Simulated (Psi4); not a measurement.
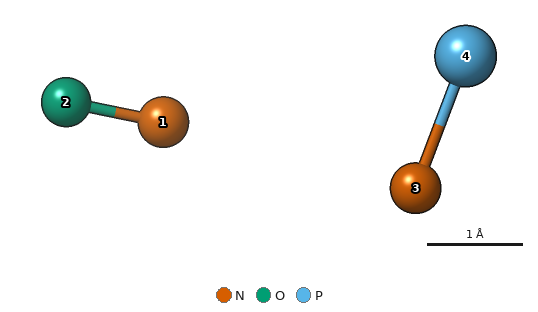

*The structure (ball-and-stick view, seen at a tilt; atoms are numbered from 1 in the order of the input).*

Bond lengths as drawn: N–O 1.06 Å and N–P 1.49 Å.

## Run report: PN₂O (charge +1), interaction calculation (part 1 of 2)

System: PN₂O, charge +1, SMILES N#[O+].N#P.
Method: wB97X-V/jun-cc-pVDZ, RKS (Psi4 1.11).

### The input (calc.py)
```python
import psi4

psi4.set_memory('1600 MB')
psi4.set_num_threads(1)
psi4.set_output_file('n2op.out', False)

mol = psi4.geometry("""
1 1
N      0.000000     0.000000    -0.531610
O      0.000000     0.000000     0.531610
--
0 1
N     -0.078070    -0.989900    -3.135400
P      1.396850    -1.046530    -3.345360
units angstrom
symmetry c1
no_reorient
no_com
""")

e, wfn = psi4.energy("wb97x-v/jun-cc-pVDZ", bsse_type=['cp', 'nocp'], return_wfn=True)
print('E =', round(e, 9))
for k, v in sorted(psi4.core.scalar_variables().items()):
    print(f'{k:45s} {v:18.10f}')
```

Machine: 1 thread of Intel Xeon @ 2.60GHz (Ice Lake), 24 GiB of memory available, shared host.

Run as:
```bash
python calc.py
```

### Log
```
Psi4 1.11 release

  //>>>>>>>>>>>>>>>>>>>>>>>>>>>>>>>>>>>//
  //   ManyBody Setup: N-Body Levels 2 //
  //<<<<<<<<<<<<<<<<<<<<<<<<<<<<<<<<<<<//

    Model chemistry "(auto)" (§A):          5
        Number of 1-body computations:      4 (nocp: 2, cp: 2, vmfc_compute: 0)
        Number of 2-body computations:      1 (nocp: 1, cp: 1, vmfc_compute: 0)

    -----------------------------------------------------------------------
                               Psi4 1.11 release

    h
    h
    h

    -----------------------------------------------------------------------

    Memory:     1.5 GiB
    Threads:    1
                ecpint, einsums, f̶o̶r̶t̶e̶, gauxc, gcp, g̶d̶m̶a̶, geometric, g̶p̶u̶_̶d̶f̶c̶c̶,
                i̶n̶t̶e̶g̶r̶a̶t̶o̶r̶x̶x̶, i̶p̶i̶, libefp, m̶d̶i̶, m̶p̶2̶d̶, m̶r̶c̶c̶, ooo,
                o̶p̶e̶n̶f̶e̶r̶m̶i̶o̶n̶p̶s̶i̶4̶, pcmsolver, p̶s̶i̶4̶f̶o̶c̶k̶c̶i̶, p̶s̶i̶x̶a̶s̶,
                p̶y̶e̶i̶n̶s̶u̶m̶s̶, r̶e̶s̶p̶, s̶i̶m̶i̶n̶t̶, s̶n̶s̶m̶p̶2̶,
                v̶2̶r̶d̶m̶_̶c̶a̶s̶s̶c̶f̶

   => Loading Basis Set <=

    Name: JUN-CC-PVDZ
    Role: ORBITAL
    Keyword: BASIS

         ---------------------------------------------------------
                                   SCF
                              RKS Reference
                        1 Threads,   1525 MiB Core
         ---------------------------------------------------------

  ==> Geometry <==

    Molecular point group: c1
    Full point group: C_inf_v

    Geometry (in Bohr), charge = 1, multiplicity = 1:

       Center              X                  Y                   Z               Mass
    ------------   -----------------  -----------------  -----------------  -----------------
         N            0.000000000000     0.000000000000    -1.004597305555    14.003074004430
         O            0.000000000000     0.000000000000     1.004597305555    15.994914619570

  Running in c1 symmetry.

  Rotational constants: A = ************  B =      1.98847  C =      1.98847 [cm^-1]
  Rotational constants: A = ************  B =  59612.69824  C =  59612.69824 [MHz]
  Nuclear repulsion =   27.871864522414047

  Charge       = 1
  Multiplicity = 1
  Electrons    = 14
  Nalpha       = 7
  Nbeta        = 7

  ==> Algorithm <==

  SCF Algorithm Type is DF.
  DIIS enabled.
  MOM disabled.
  Fractional occupation disabled.
  Guess Type is SAD.
  Energy threshold   = 1.00e-06
  Density threshold  = 1.00e-06
  Integral threshold = 1.00e-12

  ==> Primary Basis <==

  Basis Set: JUN-CC-PVDZ
    Blend: JUN-CC-PVDZ
    Number of shells: 16
    Number of basis functions: 36
    Number of Cartesian functions: 38
    Spherical Harmonics?: true
    Max angular momentum: 2

  ==> DFT Potential <==

   => LibXC <=

    Version 7.1.2

   => Composite Functional: WB97X-V <=

    wB97X-V Hyb-GGA Exchange-Correlation Functional

    Deriv               =              1
    GGA                 =           TRUE
    Meta                =          FALSE

    Exchange Hybrid     =           TRUE
    MP2 Hybrid          =          FALSE

   => Exchange-Correlation Functionals <=

    1.0000   wB97X-V range-separated functional

   => Exact (HF) Exchange <=

    0.8330            HF,LR [omega = 0.3000]
    0.1670               HF

   => LibXC Density Thresholds  <==

    XC_HYB_GGA_XC_WB97X_V:  1.00E-14

   => VV10 Non-Local Parameters <=

    VV10 B              =     6.0000E+00
    VV10 C              =     1.0000E-02

   => Molecular Quadrature <=

    Radial Scheme          =       TREUTLER
    Pruning Scheme         =           NONE
    Nuclear Scheme         =       TREUTLER

    Blocking Scheme        =         OCTREE
    BS radius alpha        =              1
    Pruning alpha          =              1
    Radial Points          =             75
    Spherical Points       =            302
    Total Points           =          44635
    Total Blocks           =            411
    Max Points             =            255
    Max Functions          =             36
    Weights Tolerance      =       1.00E-15

   => Loading Basis Set <=

    Name: (JUN-CC-PVDZ AUX)
    Role: JKFIT
    Keyword: DF_BASIS_SCF

  ==> Integral Setup <==

  DFHelper Memory: AOs need 0.005 GiB; user supplied 1.073 GiB.
  SCF_SUBTYPE=INCORE selected. In-core MEM_DF algorithm will be used.
  Using in-core AOs.

  ==> MemDFJK: Density-Fitted J/K Matrices <==

    J tasked:                   Yes
    K tasked:                   Yes
    wK tasked:                  Yes
    Omega:                3.000E-01
    Memory [MiB]:              1098
    Algorithm:                 Core
    Schwarz Cutoff:           1E-12
    Mask sparsity (%):       0.0000
    Fitting Condition:        1E-10

   => Auxiliary Basis Set <=

  Basis Set: (JUN-CC-PVDZ AUX)
    Blend: JUN-CC-PVDZ-JKFIT
    Number of shells: 54
    Number of basis functions: 158
    Number of Cartesian functions: 182
    Spherical Harmonics?: true
    Max angular momentum: 3

  Cached 100.0% of DFT collocation blocks in 0.045 [GiB].

  Minimum eigenvalue in the overlap matrix is 3.0610185623E-03.
  Reciprocal condition number of the overlap matrix is 7.4489015972E-04.
    Using symmetric orthogonalization.

  ==> Pre-Iterations <==

  SCF Guess: Superposition of Atomic Densities via on-the-fly atomic UHF (no occupation information).

   -------------------------
    Irrep   Nso     Nmo
   -------------------------
     A         36      36
   -------------------------
    Total      36      36
   -------------------------

  ==> Iterations <==

                           Total Energy        Delta E     RMS |[F,P]|

   @DF-RKS iter SAD:  -129.49027075333541   -1.29490e+02   0.00000e+00
   @DF-RKS iter   1:  -129.48736059525979    2.91016e-03   6.70555e-03 ADIIS/DIIS
   @DF-RKS iter   2:  -129.51554815347717   -2.81876e-02   2.62732e-03 ADIIS/DIIS
   @DF-RKS iter   3:  -129.51750892266122   -1.96077e-03   1.79273e-03 ADIIS/DIIS
   @DF-RKS iter   4:  -129.51883113318846   -1.32221e-03   3.13925e-04 ADIIS/DIIS
   @DF-RKS iter   5:  -129.51888027060656   -4.91374e-05   1.82933e-05 DIIS
   @DF-RKS iter   6:  -129.51888046478035   -1.94174e-07   1.09462e-06 DIIS
   @DF-RKS iter   7:  -129.51888046563198   -8.51628e-10   1.90577e-07 DIIS
  Energy and wave function converged.

  ==> Post-Iterations <==

   Electrons on quadrature grid:
      Ntotal   =   13.9999997668 ; deviation = -2.332e-07

    Orbital Energies [Eh]
    ---------------------

    Doubly Occupied:

       1A    -19.868185     2A    -15.067932     3A     -1.912734
       4A     -1.214640     5A     -1.095555     6A     -1.095555
       7A     -1.029621

    Virtual:

       8A     -0.381046     9A     -0.381046    10A     -0.116430
      11A     -0.068861    12A     -0.068861    13A     -0.062347
      14A      0.001374    15A      0.028258    16A      0.028258
      17A      0.138193    18A      0.259237    19A      0.571956
      20A      0.571956    21A      0.581205    22A      0.817090
      23A      0.836651    24A      0.836651    25A      1.026103
      26A      1.301136    27A      1.301136    28A      1.404821
      29A      1.404821    30A      1.597181    31A      2.244440
      32A      2.244442    33A      2.400685    34A      2.919885
      35A      2.919885    36A      3.342202

    Final Occupation by Irrep:
              A
    DOCC [     7 ]
    NA   [     7 ]
    NB   [     7 ]

  @DF-RKS Final Energy:  -129.51888046563198

   => Energetics <=

    Nuclear Repulsion Energy =             27.8718645224140467
    One-Electron Energy =                -224.9550500606330274
    Two-Electron Energy =                  78.2420650911440561
    DFT Exchange-Correlation Energy =     -10.7377741499168433
    Empirical Dispersion Energy =           0.0000000000000000
    VV10 Nonlocal Energy =                  0.0600141313597652
    Total Energy =                       -129.5188804656319803

Computation Completed

Properties will be evaluated at   0.000000,   0.000000,   0.000000 [a0]

Properties computed using the SCF density matrix

 Multipole Moments:

 ------------------------------------------------------------------------------------
     Multipole            Electronic (a.u.)      Nuclear  (a.u.)        Total (a.u.)
 ------------------------------------------------------------------------------------

 L = 1.  Multiply by 2.5417464519 to convert [e a0] to [Debye]
 Dipole X            :          0.0000000            0.0000000            0.0000000
 Dipole Y            :         -0.0000000            0.0000000           -0.0000000
 Dipole Z            :         -1.1066094            1.0045973           -0.1020121
 Magnitude           :                                                    0.1020121

 ------------------------------------------------------------------------------------

	total time  =          7 seconds =       0.12 minutes

    Psi4 run time: 0:00:07.04

    -----------------------------------------------------------------------
                               Psi4 1.11 release

    h
    h
    h

    -----------------------------------------------------------------------

    Memory:     1.5 GiB
    Threads:    1
                ecpint, einsums, f̶o̶r̶t̶e̶, gauxc, gcp, g̶d̶m̶a̶, geometric, g̶p̶u̶_̶d̶f̶c̶c̶,
                i̶n̶t̶e̶g̶r̶a̶t̶o̶r̶x̶x̶, i̶p̶i̶, libefp, m̶d̶i̶, m̶p̶2̶d̶, m̶r̶c̶c̶, ooo,
                o̶p̶e̶n̶f̶e̶r̶m̶i̶o̶n̶p̶s̶i̶4̶, pcmsolver, p̶s̶i̶4̶f̶o̶c̶k̶c̶i̶, p̶s̶i̶x̶a̶s̶,
                p̶y̶e̶i̶n̶s̶u̶m̶s̶, r̶e̶s̶p̶, s̶i̶m̶i̶n̶t̶, s̶n̶s̶m̶p̶2̶,
                v̶2̶r̶d̶m̶_̶c̶a̶s̶s̶c̶f̶

  ==> Geometry <==

    Molecular point group: c1
    Full point group: C1

    Geometry (in Bohr), charge = 0, multiplicity = 1:

       Center              X                  Y                   Z               Mass
    ------------   -----------------  -----------------  -----------------  -----------------
         N           -0.147530918614    -1.870639891591    -5.925047293760    14.003074004430
         P            2.639663938346    -1.977655082075    -6.321814191062    30.973761998420

  Running in c1 symmetry.

  Rotational constants: A =      0.94297  B =      0.02934  C =      0.02845 [cm^-1]
  Rotational constants: A =  28269.63836  B =    879.54701  C =    853.00757 [MHz]
  Nuclear repulsion =   37.269369233602426

  Charge       = 0
  Multiplicity = 1
  Electrons    = 22
  Nalpha       = 11
  Nbeta        = 11

  ==> Primary Basis <==

  Basis Set: JUN-CC-PVDZ
    Blend: JUN-CC-PVDZ
    Number of shells: 18
    Number of basis functions: 40
    Number of Cartesian functions: 42
    Spherical Harmonics?: true
    Max angular momentum: 2

   => Molecular Quadrature <=

    Radial Scheme          =       TREUTLER
    Pruning Scheme         =           NONE
    Nuclear Scheme         =       TREUTLER

    Blocking Scheme        =         OCTREE
    BS radius alpha        =              1
    Pruning alpha          =              1
    Radial Points          =             75
    Spherical Points       =            302
    Total Points           =          44335
    Total Blocks           =            404
    Max Points             =            256
    Max Functions          =             40
    Weights Tolerance      =       1.00E-15

  ==> Integral Setup <==

  DFHelper Memory: AOs need 0.008 GiB; user supplied 1.068 GiB.
  SCF_SUBTYPE=INCORE selected. In-core MEM_DF algorithm will be used.
  Using in-core AOs.

  ==> MemDFJK: Density-Fitted J/K Matrices <==

    J tasked:                   Yes
    K tasked:                   Yes
    wK tasked:                  Yes
    Omega:                3.000E-01
    Memory [MiB]:              1093
    Algorithm:                 Core
    Schwarz Cutoff:           1E-12
    Mask sparsity (%):       0.0000
    Fitting Condition:        1E-10

   => Auxiliary Basis Set <=

  Basis Set: (JUN-CC-PVDZ AUX)
    Blend: JUN-CC-PVDZ-JKFIT
    Number of shells: 66
    Number of basis functions: 200
    Number of Cartesian functions: 231
    Spherical Harmonics?: true
    Max angular momentum: 3

  Cached 100.0% of DFT collocation blocks in 0.049 [GiB].

  Minimum eigenvalue in the overlap matrix is 4.9203198124E-03.
  Reciprocal condition number of the overlap matrix is 1.1844555168E-03.
    Using symmetric orthogonalization.

  ==> Pre-Iterations <==

  SCF Guess: Superposition of Atomic Densities via on-the-fly atomic UHF (no occupation information).

   -------------------------
    Irrep   Nso     Nmo
   -------------------------
     A         40      40
   -------------------------
    Total      40      40
   -------------------------

  ==> Iterations <==

                           Total Energy        Delta E     RMS |[F,P]|

   @DF-RKS iter SAD:  -395.28018763701675   -3.95280e+02   0.00000e+00
   @DF-RKS iter   1:  -395.76828986580728   -4.88102e-01   1.68643e-02 ADIIS/DIIS
   @DF-RKS iter   2:  -395.28348944045825    4.84800e-01   2.80673e-02 ADIIS/DIIS
   @DF-RKS iter   3:  -395.99042155535864   -7.06932e-01   1.48044e-03 ADIIS/DIIS
   @DF-RKS iter   4:  -395.99179600443557   -1.37445e-03   5.02017e-04 ADIIS/DIIS
   @DF-RKS iter   5:  -395.99199026860055   -1.94264e-04   1.30058e-04 ADIIS/DIIS
   @DF-RKS iter   6:  -395.99200522140779   -1.49528e-05   1.31650e-05 DIIS
   @DF-RKS iter   7:  -395.99200555981599   -3.38408e-07   2.93420e-06 DIIS
   @DF-RKS iter   8:  -395.99200557459073   -1.47747e-08   4.09021e-07 DIIS
  Energy and wave function converged.

  ==> Post-Iterations <==

   Electrons on quadrature grid:
      Ntotal   =   21.9999998102 ; deviation = -1.898e-07

    Final Occupation by Irrep:
              A
    DOCC [    11 ]
    NA   [    11 ]
    NB   [    11 ]

  @DF-RKS Final Energy:  -395.99200557459073

   => Energetics <=

    Nuclear Repulsion Energy =             37.2693692336024256
    One-Electron Energy =                -619.6878986980552781
    Two-Electron Energy =                 208.6125012365490363
    DFT Exchange-Correlation Energy =     -22.2782911522435256
    Empirical Dispersion Energy =           0.0000000000000000
    VV10 Nonlocal Energy =                  0.0923138055565794
    Total Energy =                       -395.9920055745907348

Computation Completed

Properties will be evaluated at   0.000000,   0.000000,   0.000000 [a0]

Properties computed using the SCF density matrix

 Multipole Moments:

 ------------------------------------------------------------------------------------
     Multipole            Electronic (a.u.)      Nuclear  (a.u.)        Total (a.u.)
 ------------------------------------------------------------------------------------

 L = 1.  Multiply by 2.5417464519 to convert [e a0] to [Debye]
 Dipole X            :        -37.4444833           38.5622426            1.1177594
 Dipole Y            :         42.7163888          -42.7593055           -0.0429167
 Dipole Z            :        136.1434270         -136.3025439           -0.1591169
 Magnitude           :                                                    1.1298434

 ------------------------------------------------------------------------------------

	total time  =          7 seconds =       0.12 minutes

    Psi4 run time: 0:00:06.91

    -----------------------------------------------------------------------
                               Psi4 1.11 release

    h
    h
    h
```

Run time: the Psi4 run behind this (4 atoms in its input) took 93 s of wall time on one thread of Intel Xeon at 2.6 GHz (Ice Lake). The machine was shared with other jobs.
